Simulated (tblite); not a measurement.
**Single-point calculation, with input and output: Ta**

- system: Ta (8 atoms in the cell)
- method: GFN2-xTB tight binding on a periodic cluster of cells at the zone centre (tblite 0.8.0)

The run did not end well. The geometry comes from this level: r2SCAN.

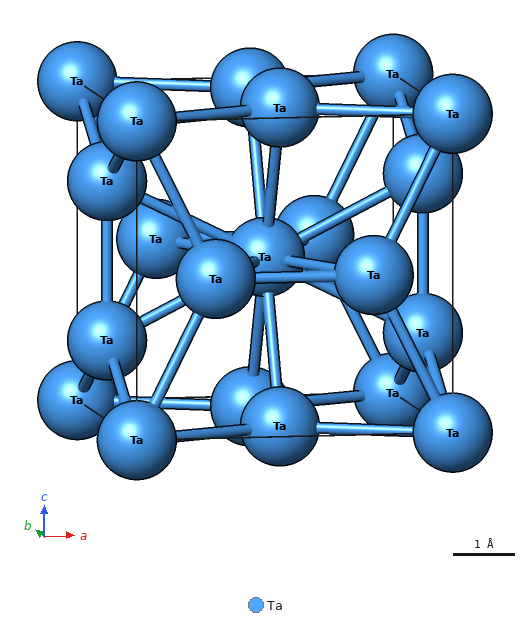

**Figure 1.** The structure as given in the input (ball-and-stick view of the cell of the calculation, seen slightly off an axis). Near neighbours in the crystal (not all of them lie inside the picture): Ta has 12 Ta at 2.96 Å; Ta has 6 Ta at 2.65 to 2.96 Å.

Input
```python
import json
from ase import Atoms
from ase.build import make_supercell
from ase.units import Bohr, GPa, Hartree
from tblite.interface import Calculator

atoms = Atoms(['Ta', 'Ta', 'Ta', 'Ta', 'Ta', 'Ta', 'Ta', 'Ta'],
              cell=[[5.292824, -0.0, -0.0], [0.0, 5.292824, -0.0], [-0.0, -0.0, 5.292824]],
              scaled_positions=[[0.0, 0.0, -0.0], [0.5, 0.5, 0.5], [0.25, -0.0, 0.5], [0.75, 0.0, 0.5], [0.5, 0.75, -0.0], [0.5, 0.25, -0.0], [-0.0, 0.5, 0.75], [-0.0, 0.5, 0.25]],
              pbc=True)
cluster = make_supercell(atoms, [[2, 0, 0], [0, 2, 0], [0, 0, 2]])
calc = Calculator('GFN2-xTB', cluster.numbers, cluster.positions / Bohr, lattice=cluster.cell[:] / Bohr, periodic=cluster.pbc)
calc.set('temperature', 0.02 / Hartree)
calc.set('max-iter', 150)
res = calc.singlepoint()
levels = res.get('orbital-energies') * Hartree
nv = round(res.get('orbital-occupations').sum() / 2)
cells = len(cluster) // len(atoms)
out = {'energy_per_cell': res.get('energy') * Hartree / cells, 'homo': levels[nv - 1], 'lumo': levels[nv],
       'stress': (-res.get('virial') * Hartree / cluster.get_volume() / GPa).tolist(), 'charges': res.get('charges')[:len(atoms)].tolist(), 'electrons': 2 * nv / cells}
json.dump(out, open('results.json', 'w'))
for key, value in out.items():
    print(key, value)
```

Hardware: 1 thread of Arm Neoverse V2, 24 GiB of memory available, shared host.

Launched with:
```bash
python run.py
```

The program's output
```
------------------------------------------------------------
  cycle        total energy    energy error   density error
------------------------------------------------------------
      1     -3513.371535855  -3.5142100E+03   4.8596515E+00
      2     -3537.047005397  -2.3675470E+01   3.4571140E+00
      3     -3541.179946245  -4.1329408E+00   8.2084003E-01
      4     -3537.350320409   3.8296258E+00   2.7514375E-01
      5     -3539.449686260  -2.0993659E+00   3.6830346E-01
      6     -3513.029122398   2.6420564E+01   7.6279224E-01
      7     -3535.951038735  -2.2921916E+01   5.3925800E-01
      8     -3538.953207085  -3.0021684E+00   2.7960666E-01
      9     -3537.922736229   1.0304709E+00   3.7102196E-01
     10     -3537.782466393   1.4026984E-01   3.5975546E-01
     11     -3540.893951734  -3.1114853E+00   2.1556347E-01
     12     -3541.728953574  -8.3500184E-01   1.3542370E-01
     13     -3541.756741528  -2.7787954E-02   1.2507574E-01
     14     -3541.768267529  -1.1526001E-02   1.1927331E-01
     15     -3541.746321113   2.1946416E-02   1.1741538E-01
     16     -3541.772560176  -2.6239063E-02   1.0801452E-01
     17     -3541.854213868  -8.1653692E-02   8.4065358E-02
     18     -3541.939697730  -8.5483863E-02   6.2737758E-02
     19     -3542.003251986  -6.3554255E-02   4.4594989E-02
     20     -3542.022117178  -1.8865192E-02   3.7498126E-02
     21     -3542.044223116  -2.2105938E-02   2.9965910E-02
     22     -3542.045805419  -1.5823037E-03   3.1601890E-02
     23     -3542.047496611  -1.6911912E-03   3.0868776E-02
     24     -3542.047648272  -1.5166170E-04   3.0776528E-02
     25     -3542.048584874  -9.3660138E-04   3.0696233E-02
     26     -3542.038882971   9.7019031E-03   3.6827504E-02
     27     -3542.044614558  -5.7315879E-03   3.4785114E-02
     28     -3542.056757439  -1.2142881E-02   2.6552671E-02
     29     -3542.062910460  -6.1530205E-03   2.2162005E-02
     30     -3542.053319362   9.5910975E-03   2.7892283E-02
     31     -3542.068015931  -1.4696568E-02   1.6796390E-02
     32     -3542.074749628  -6.7336971E-03   1.2534542E-02
     33     -3542.077283844  -2.5342165E-03   1.2307133E-02
     34     -3542.077484307  -2.0046231E-04   1.1607556E-02
     35     -3542.076268277   1.2160293E-03   1.4618112E-02
     36     -3542.075014231   1.2540461E-03   1.7607850E-02
     37     -3542.075367152  -3.5292118E-04   1.8122698E-02
     38     -3542.076475187  -1.1080345E-03   1.4108242E-02
     39     -3542.076985922  -5.1073505E-04   1.0344025E-02
     40     -3542.077806125  -8.2020319E-04   6.1328062E-03
     41     -3542.076579157   1.2269684E-03   7.8140133E-03
     42     -3542.076922309  -3.4315273E-04   6.5180551E-03
     43     -3542.077704729  -7.8241995E-04   5.1837729E-03
     44     -3542.077669819   3.4910192E-05   5.5246101E-03
     45     -3542.077699156  -2.9337298E-05   5.9005273E-03
     46     -3542.076849946   8.4921047E-04   5.9966336E-03
     47     -3542.077476893  -6.2694671E-04   5.6692302E-03
     48     -3542.078052344  -5.7545171E-04   4.7025081E-03
     49     -3542.077336924   7.1542018E-04   5.2960401E-03
     50     -3542.077686374  -3.4944927E-04   4.2904649E-03
     51     -3542.078230660  -5.4428633E-04   2.9375198E-03
     52     -3542.078200656   3.0004251E-05   2.1041265E-03
     53     -3542.078196542   4.1137732E-06   2.0337763E-03
     54     -3542.078276172  -7.9629795E-05   1.6548633E-03
     55     -3542.078229678   4.6493971E-05   1.9150519E-03
     56     -3542.078295172  -6.5494778E-05   1.8618055E-03
     57     -3542.078350428  -5.5255381E-05   1.4485193E-03
     58     -3542.078356185  -5.7574634E-06   1.0824008E-03
     59     -3542.078366107  -9.9214685E-06   8.5647177E-04
     60     -3542.078369694  -3.5876424E-06   8.3169296E-04
     61     -3542.078367767   1.9277104E-06   8.4968251E-04
     62     -3542.078361813   5.9537874E-06   9.3355217E-04
     63     -3542.078357586   4.2273709E-06   1.0057174E-03
     64     -3542.078357486   9.9455519E-08   1.0245127E-03
     65     -3542.078367451  -9.9650360E-06   8.5510354E-04
     66     -3542.078374845  -7.3939614E-06   7.3011781E-04
     67     -3542.078376170  -1.3249482E-06   7.1983349E-04
     68     -3542.078375139   1.0309709E-06   7.2278705E-04
     69     -3542.078375497  -3.5774974E-07   7.1955946E-04
     70     -3542.078380460  -4.9630125E-06   7.5726592E-04
     71     -3542.078381009  -5.4935390E-07   7.4973567E-04
     72     -3542.078381663  -6.5370887E-07   7.0119278E-04
     73     -3542.078383991  -2.3277862E-06   6.6902364E-04
     74     -3542.078384733  -7.4277477E-07   6.4348510E-04
     75     -3542.078379729   5.0039484E-06   9.1188571E-04
     76     -3542.078381324  -1.5946948E-06   8.8880674E-04
     77     -3542.078386385  -5.0606054E-06   4.9473459E-04
     78     -3542.078388854  -2.4696456E-06   4.2297648E-04
     79     -3542.078389380  -5.2538599E-07   4.6499712E-04
     80     -3542.078390526  -1.1463649E-06   3.1626154E-04
     81     -3542.078390912  -3.8574944E-07   2.0888456E-04
     82     -3542.078390942  -2.9589046E-08   2.1000635E-04
     83     -3542.078390822   1.1937891E-07   1.6925129E-04
     84     -3542.078391006  -1.8358742E-07   1.2855407E-04
     85     -3542.078390816   1.8946230E-07   1.9031391E-04
     86     -3542.078390361   4.5502475E-07   2.3148871E-04
     87     -3542.078390751  -3.8987355E-07   1.6585619E-04
     88     -3542.078390887  -1.3613135E-07   1.5278065E-04
     89     -3542.078390839   4.7883077E-08   1.6729263E-04
     90     -3542.078390777   6.2536856E-08   1.7762656E-04
     91     -3542.078390721   5.6126737E-08   1.7800095E-04
     92     -3542.078390795  -7.4315267E-08   1.6427620E-04
     93     -3542.078390835  -4.0411123E-08   1.5874056E-04
     94     -3542.078390669   1.6628383E-07   1.9228395E-04
     95     -3542.078390567   1.0222220E-07   2.1377188E-04
     96     -3542.078390560   6.8789632E-09   2.1241291E-04
     97     -3542.078390529   3.0966476E-08   2.1613903E-04
     98     -3542.078390669  -1.4017633E-07   2.0623917E-04
     99     -3542.078390873  -2.0364405E-07   1.7860938E-04
    100     -3542.078390726   1.4716306E-07   2.0448728E-04
    101     -3542.078390703   2.2449512E-08   2.0810759E-04
    102     -3542.078390611   9.2578375E-08   2.1968616E-04
    103     -3542.078390466   1.4440320E-07   2.3597201E-04
    104     -3542.078390466   4.6384230E-11   2.3150378E-04
    105     -3542.078390539  -7.2411240E-08   2.0825013E-04
    106     -3542.078390630  -9.0890353E-08   1.9781964E-04
    107     -3542.078390693  -6.3279458E-08   1.9586325E-04
    108     -3542.078390692   1.0945769E-09   1.9597686E-04
    109     -3542.078390732  -4.0229679E-08   1.8720246E-04
    110     -3542.078390901  -1.6896502E-07   1.4743698E-04
    111     -3542.078390919  -1.8316769E-08   1.4926473E-04
    112     -3542.078390969  -5.0038580E-08   1.4094128E-04
    113     -3542.078391007  -3.7251993E-08   1.2834658E-04
    114     -3542.078391068  -6.1540050E-08   9.5118410E-05
    115     -3542.078391083  -1.4484613E-08   8.9205947E-05
    116     -3542.078391098  -1.5423211E-08   7.5914067E-05
    117     -3542.078391082   1.5479600E-08   8.8143819E-05
    118     -3542.078391068   1.4354100E-08   9.5163423E-05
    119     -3542.078391044   2.3870143E-08   1.0243401E-04
    120     -3542.078391090  -4.5867182E-08   8.2273866E-05
    121     -3542.078391086   4.4160515E-09   7.5226964E-05
    122     -3542.078390998   8.7857643E-08   1.3066608E-04
    123     -3542.078391021  -2.3620942E-08   8.6027458E-05
    124     -3542.078391077  -5.5478722E-08   9.5620505E-05
    125     -3542.078391087  -9.5565156E-09   8.4934779E-05
    126     -3542.078391045   4.1077328E-08   1.0077495E-04
    127     -3542.078391048  -2.8389877E-09   9.8097870E-05
    128     -3542.078390989   5.9527792E-08   1.1524395E-04
    129     -3542.078391065  -7.6030574E-08   8.1844936E-05
    130     -3542.078391090  -2.5046575E-08   7.7622560E-05
    131     -3542.078391142  -5.2426458E-08   4.2934036E-05
    132     -3542.078391082   5.9993454E-08   8.7389182E-05
    133     -3542.078391056   2.6036105E-08   9.6741792E-05
    134     -3542.078391040   1.5856131E-08   1.0174393E-04
    135     -3542.078391030   1.0616077E-08   1.0542241E-04
    136     -3542.078391094  -6.4553205E-08   7.9926609E-05
    137     -3542.078390965   1.2924011E-07   1.2051140E-04
    138     -3542.078391071  -1.0572467E-07   9.1821411E-05
    139     -3542.078391069   1.5006663E-09   9.2497642E-05
    140     -3542.078391086  -1.6587364E-08   8.7196595E-05
    141     -3542.078391056   3.0073352E-08   1.0087735E-04
    142     -3542.078391095  -3.8969574E-08   8.5271779E-05
    143     -3542.078391102  -7.5392563E-09   7.9095609E-05
    144     -3542.078391103  -3.2105163E-10   7.8338154E-05
    145     -3542.078391092   1.0616077E-08   8.3240996E-05
    146     -3542.078391089   3.0490810E-09   8.5596106E-05
    147     -3542.078391074   1.4763373E-08   9.2776359E-05
    148     -3542.078391082  -7.5219759E-09   9.1771912E-05
    149     -3542.078391086  -4.1331987E-09   8.9135352E-05
    150     -3542.078391082   4.1663952E-09   8.9976592E-05
------------------------------------------------------------

 total:                                  17.926 sec
tblite.exceptions.TBLiteRuntimeError: SCF not converged in 150 cycles
```

Outcome

| quantity | value |
| --- | --- |
| outcome | not converged |
| space group (tolerance 0.01 Å) | Pm-3n (223) |
| wall time | 18 s |
| peak memory | 0.14 GiB |

Diagnosis

The run did not converge. Its last values are not results.
